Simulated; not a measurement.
**Run report: WSe, single-point calculation**

WSe (4 atoms in the cell), computed with DFT PBE+U, scalar-relativistic, plane waves, PAW, Ueff = 6.2 eV on W d.

The structure was built on a prototype by a generator; it need not be a known phase. The run did not end well. It belongs to a series of runs on one base structure; here: volume dafm0: 0.92 V/V0. Figures and captions count atoms from 1; the log counts them from 0 in places.

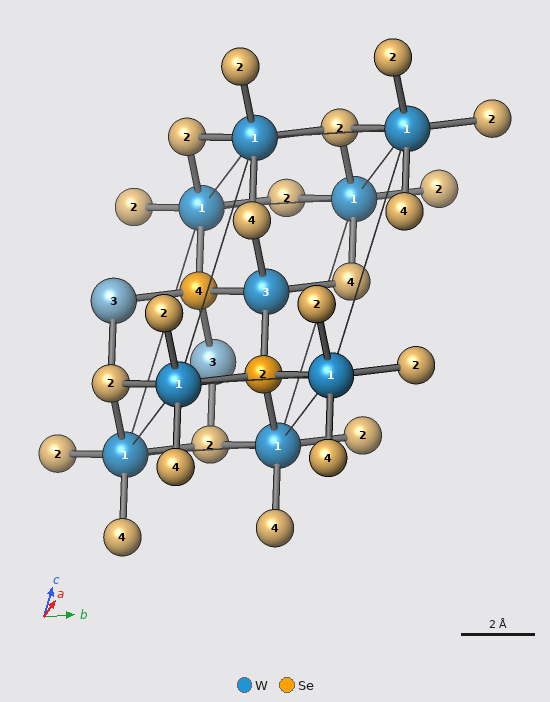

The input geometry (ball-and-stick view of the reduced cell, seen at an oblique angle; neighbours outside the cell are drawn fainter; atoms are numbered from 1 in the order of the input). An atom can appear more than once, as a periodic image. Near neighbours in the periodic cell (some may lie outside the picture): W has 4 Se at 2.63 Å; Se has 4 W at 2.63 Å.

## Input file
```yaml
crystal:
  lattice:
    - [0.0, 3.0377722948, 3.0377722948]
    - [3.0377722948, 0.0, 3.0377722948]
    - [6.0755445896, 6.0755445896, 0.0]
  atoms:
    - { symbol: W, position: [1.0, 0.0, 1.0], spin: 1.0 }
    - { symbol: Se, position: [0.25, 0.25, 0.125] }
    - { symbol: W, position: [1.0, 0.0, 0.5], spin: -1.0 }
    - { symbol: Se, position: [0.25, 0.25, 0.625] }
basis:
  ecutwfc: 420
kpoints:
  mp_grid: { grid: [12, 12, 6] }
hamiltonian:
  xc: pbe
  hubbard: { sites: [{ species: W, l: d, u_eff: 6.2 }] }
scf:
  occupations: { method: gaussian, width: 0.1 }
output:
  forces: true
  stress: true
  eigenvalues: true
  populations: true
magnetization:
  spin_polarized: true
```

Run on 1 thread of Intel Xeon @ 2.50GHz (Skylake/Cascade Lake), 192 GiB of memory available, shared host.

Launched with:
```bash
dft run input.yaml --threads 1 --pin off --max-ram 2560MiB --backend cpu --events-out ev --progress --plain --runs-dir out
```

## Log
```
W: projections on atomic orbitals take those of the free atom [Kr 4d10 4f14] 5s2 5p6 5d4 6s2, of charge +0.00 (hamiltonian.pseudopotentials.projection_atoms); the dataset's partial waves leave at most 6.5e-5 of an orbital's norm unspanned inside its sphere
Se: projections on atomic orbitals take those of the free atom [Ar] 3d10 4s2 4p4, of charge +0.00 (hamiltonian.pseudopotentials.projection_atoms); the dataset's partial waves leave at most 2.3e-6 of an orbital's norm unspanned inside its sphere
Engine: dft, x86_64-unknown-linux-gnu
Pseudopotentials: kind: paw
Pseudopotential: W, paw, valence charge 14, recommended cutoff 420 eV (normal), W.paw
Pseudopotential: Se, paw, valence charge 16, recommended cutoff 420 eV (normal), Se.paw
Functional definition: PBE
  parameter kappa = 0.804
  parameter beta = 0.06672455060314922
  exchange = pbe_x(kappa = kappa, mu = beta*pi^2/3)
  correlation = pbe_c(beta = beta)
Crystal: 4 atoms, lattice volume = 112.131 Å³
Basis set: ecut = 420 eV, 2171 PW (Γ), exchange–correlation on 60×60×120 points (8 copies of the dense FFT grid, shifted against one another)
Bands: 38, of which v1, the nominal top of the filled ones, is band 30 counted from 1 (29 counted from 0)
Symmetry: 6 space group operations
Space group: R3m (ITA 160), of the structure as read, at distance tolerance 4.8e-5 Å
Magnetic group: BNS 160.68 (UNI 1298), of the structure as read, at distance tolerance 4.8e-5 Å
k-points: 98 of 864 (time reversal used)
Non-local potential: W, projectors of the file, l = 0: 3, l = 1: 2, l = 2: 2, l = 3: 1
Non-local potential: Se, projectors of the file, l = 0: 2, l = 1: 2, l = 2: 3, l = 3: 1
PAW form: soft (Blöchl's): semilocal exchange-correlation on the pseudo side does not see the compensation charge
PAW one-centre angular grid: W, 590 points (default); XC on 64 Gauss nodes
PAW one-centre angular grid: Se, 590 points (default); XC on 64 Gauss nodes
Initial density: superposition of atomic densities (chi_scale 0.1, normalization cell)
Starting moments: Σ|m| = 2 μB on 2 of 4 sites
Starting magnetic order: antiferromagnet; a translation exchanges its spin sublattices: spin-degenerate at every k-point
Initial wavefunctions: pseudopotential atomic-orbital guess
Functional: x = pbe(κ = 0.804, μ = 0.2195149727645171), c = pbe(β = 0.06672455060314922)
iter 1 solved again at ethr=1.43e-3 eV; its pass at ethr=3.10e-3 eV (dr2=8.60e-1 eV) is discarded
SCF iter   1: F=—  HF=-31687.967043 eV  |F-HF|=—  |Δ(HF+E_count)|=         —  Δρ=3.01e-2 (↑3.01e-2 ↓3.01e-2)  dr2=8.66e-1  dr2_m=7.32e-1  M=0.000 μB ∫|m|=4.892 μB  β_m=1.00  ethr=1.43e-3  ⟨swp⟩=1.0  Hψ=18736  notcnv=0
preconditioner: auto → Kerker (q_TF=auto, 2.458 Å⁻¹)  [metal: Δε(μ)=0.010 eV  Ē_g=7.111 eV  σ=0.100 eV  W_gap=0.05  n_scr=28 (ndim 8)  ℏωp=17.2 eV  f_vac=0.021  D(μ)=5.30/eV (n_scr^D=36)]
spin=Collinear: Kerker preconditioning applied to the charge; magnetization (m = ρ↑ − ρ↓) channel mixes plain (no charge-response kernel on spin).
SCF iter   2: F=—  HF=-31690.835976 eV  |F-HF|=—  |Δ(HF+E_count)|=    2.87e0  Δρ=2.01e-2 (↑2.01e-2 ↓2.01e-2)  dr2=4.52e-1  dr2_m=3.13e-1  M=0.000 μB ∫|m|=6.847 μB  β_m=1.00  ethr=1.43e-3  ⟨swp⟩=2.5  Hψ=6034  notcnv=0
SCF iter   3: F=—  HF=-31692.689830 eV  |F-HF|=—  |Δ(HF+E_count)|=    1.85e0  Δρ=9.74e-3 (↑9.74e-3 ↓9.74e-3)  dr2=2.74e-1  dr2_m=4.87e-2  M=0.000 μB ∫|m|=7.606 μB  β_m=1.00  ethr=7.53e-4  ⟨swp⟩=2.3  Hψ=5757  notcnv=0  defer=175
SCF iter   4: F=—  HF=-31693.668701 eV  |F-HF|=—  |Δ(HF+E_count)|=   9.79e-1  Δρ=3.46e-3 (↑3.46e-3 ↓3.46e-3)  dr2=2.60e-2  dr2_m=8.57e-3  M=0.000 μB ∫|m|=7.951 μB  β_m=1.00  ethr=4.56e-4  ⟨swp⟩=2.3  Hψ=5346  notcnv=0  defer=175
SCF iter   5: F=—  HF=-31694.263076 eV  |F-HF|=—  |Δ(HF+E_count)|=   5.94e-1  Δρ=2.67e-3 (↑2.67e-3 ↓2.67e-3)  dr2=2.27e-2  dr2_m=4.17e-3  M=0.000 μB ∫|m|=8.157 μB  β_m=1.00  ethr=4.33e-5  ⟨swp⟩=2.1  Hψ=5826  notcnv=0  defer=178
SCF iter   6: F=—  HF=-31694.604937 eV  |F-HF|=—  |Δ(HF+E_count)|=   3.42e-1  Δρ=1.74e-3 (↑1.74e-3 ↓1.74e-3)  dr2=1.40e-2  dr2_m=6.75e-4  M=0.000 μB ∫|m|=8.259 μB  β_m=1.00  ethr=3.79e-5  ⟨swp⟩=2.2  Hψ=5957  notcnv=0  defer=178
SCF iter   7: F=—  HF=-31694.786899 eV  |F-HF|=—  |Δ(HF+E_count)|=   1.82e-1  Δρ=1.33e-3 (↑1.33e-3 ↓1.33e-3)  dr2=3.88e-3  dr2_m=9.90e-4  M=0.000 μB ∫|m|=8.359 μB  β_m=1.00  ethr=2.33e-5  ⟨swp⟩=2.0  Hψ=4570  notcnv=0  defer=178
SCF iter   8: F=—  HF=-31694.892183 eV  |F-HF|=—  |Δ(HF+E_count)|=   1.05e-1  Δρ=1.22e-3 (↑1.22e-3 ↓1.22e-3)  dr2=3.92e-3  dr2_m=1.09e-3  M=0.000 μB ∫|m|=8.448 μB  β_m=1.00  ethr=6.46e-6  ⟨swp⟩=2.0  Hψ=6521  notcnv=0  defer=179
SCF iter   9: F=—  HF=-31694.952454 eV  |F-HF|=—  |Δ(HF+E_count)|=   6.03e-2  Δρ=8.41e-4 (↑8.41e-4 ↓8.41e-4)  dr2=3.44e-3  dr2_m=3.27e-4  M=0.000 μB ∫|m|=8.501 μB  β_m=1.00  ethr=6.46e-6  ⟨swp⟩=1.7  Hψ=4499  notcnv=0  defer=182
SCF iter  10: F=—  HF=-31694.985532 eV  |F-HF|=—  |Δ(HF+E_count)|=   3.31e-2  Δρ=2.78e-4 (↑2.78e-4 ↓2.78e-4)  dr2=8.38e-5  dr2_m=6.32e-5  M=0.000 μB ∫|m|=8.530 μB  β_m=0.30  ethr=5.74e-6  ⟨swp⟩=2.0  Hψ=5398  notcnv=0  defer=182
Mixer restart at iter 10: flushing history
spin-set hold released at iteration 10 (site moments contracting): the magnetisation degrees of freedom join the quasi-Newton model from the next iteration; the mixer history was flushed
SCF iter  11: F=—  HF=-31695.004342 eV  |F-HF|=—  |Δ(HF+E_count)|=   1.88e-2  Δρ=4.57e-4 (↑4.57e-4 ↓4.57e-4)  dr2=3.20e-4  dr2_m=1.74e-4  M=0.000 μB ∫|m|=8.556 μB  β_m=0.65  ethr=1.40e-7  ⟨swp⟩=2.2  Hψ=6705  notcnv=0  defer=192
SCF iter  12: F=—  HF=-31695.029219 eV  |F-HF|=—  |Δ(HF+E_count)|=   2.49e-2  Δρ=4.72e-4 (↑4.72e-4 ↓4.72e-4)  dr2=5.80e-4  dr2_m=1.45e-4  M=0.000 μB ∫|m|=8.640 μB  β_m=0.82  ethr=1.40e-7  ⟨swp⟩=3.3  Hψ=7652  notcnv=0  defer=195
SCF iter  13: F=—  HF=-31695.029506 eV  |F-HF|=—  |Δ(HF+E_count)|=   2.87e-4  Δρ=1.13e-4 (↑1.13e-4 ↓1.13e-4)  dr2=3.87e-5  dr2_m=5.09e-6  M=0.000 μB ∫|m|=8.653 μB  β_m=0.85  ethr=1.40e-7  ⟨swp⟩=2.8  Hψ=7034  notcnv=0  defer=200
SCF iter  14: F=—  HF=-31695.029530 eV  |F-HF|=—  |Δ(HF+E_count)|=   2.33e-5  Δρ=4.80e-5 (↑4.80e-5 ↓4.80e-5)  dr2=8.65e-6  dr2_m=5.84e-7  M=0.000 μB ∫|m|=8.656 μB  β_m=0.81  ethr=6.44e-8  ⟨swp⟩=2.0  Hψ=6274  notcnv=0  defer=202
SCF iter  15: F=—  HF=-31695.029532 eV  |F-HF|=—  |Δ(HF+E_count)|=   2.19e-6  Δρ=1.97e-5 (↑1.97e-5 ↓1.97e-5)  dr2=1.80e-6  dr2_m=7.13e-8  M=0.000 μB ∫|m|=8.657 μB  β_m=0.91  ethr=1.44e-8  ⟨swp⟩=2.0  Hψ=6251  notcnv=0  defer=202
SCF iter  16: F=—  HF=-31695.029534 eV  |F-HF|=—  |Δ(HF+E_count)|=   2.50e-6  Δρ=6.48e-6 (↑6.48e-6 ↓6.48e-6)  dr2=2.81e-7  dr2_m=6.55e-9  M=0.000 μB ∫|m|=8.658 μB  β_m=0.95  ethr=3.00e-9  ⟨swp⟩=2.0  Hψ=4605  notcnv=0  defer=202
SCF iter  17: F=-31695.029535 eV  HF=-31695.029535 eV  |F-HF|=4.63e-8  |Δ(HF+E_count)|=   4.39e-7  Δρ=2.32e-6 (↑2.32e-6 ↓2.32e-6)  dr2=3.00e-8  dr2_m=1.33e-9  M=0.000 μB ∫|m|=8.658 μB  ethr=1.67e-10  ⟨swp⟩=8.3  Hψ=14731  notcnv=0
SCF 1 converged in 17 iterations: F = -31695.029535 eV  dr2 = 3.00e-8
  greatest PAW one-centre occupation: 1.000 electrons in one spin orbital (limit 2), on the Se atom at site 3 (counted from 0), in its partial waves of l = 2
```

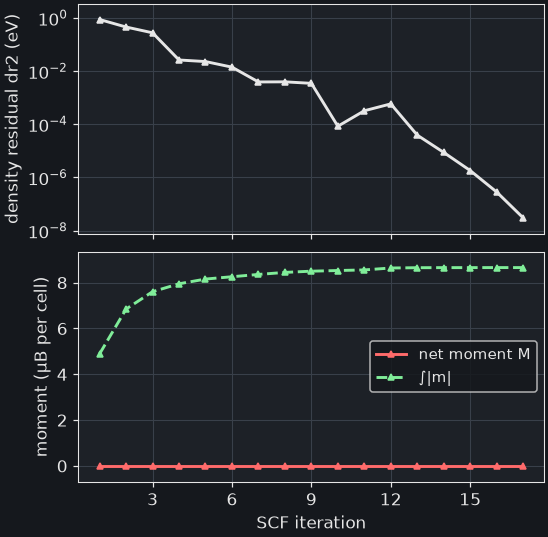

Convergence of the self-consistent field: density residual dr2 and magnetic moment against the SCF iteration. The run ended after 17 iterations. The net moment stays at 0.0 μB per cell.

```
Symmetry: 2 space group operations
k-points: 242 of 864 (time reversal used)
Initial density: read from a saved state, or passed on in memory by an earlier SCF of this step, an earlier step, the calling program or the single point that the run made first
Starting moments: Σ|m| = 2 μB on 2 of 4 sites; this step starts from the density that it was given
Initial wavefunctions: those read from a saved state, or passed on in memory by an earlier step or the calling program
the translation (0, 0, 0.5) carries every atom to within crystal.symmetry.tolerance of an atom of its element with the starting moment reversed, but both spin channels are solved: the run starts from a saved state that isn't shown to keep it, or this solve from the single point that its walk made first
```

## Outcome

- outcome: stopped at the time limit
- space group (tolerance 0.01 Å): F-43m (216)
- wall time: 2.3 min
- peak memory: 1.8 GiB

## Diagnosis

The run was cut off by its time limit, so the output is incomplete. The electronic state found may not be the lowest one.
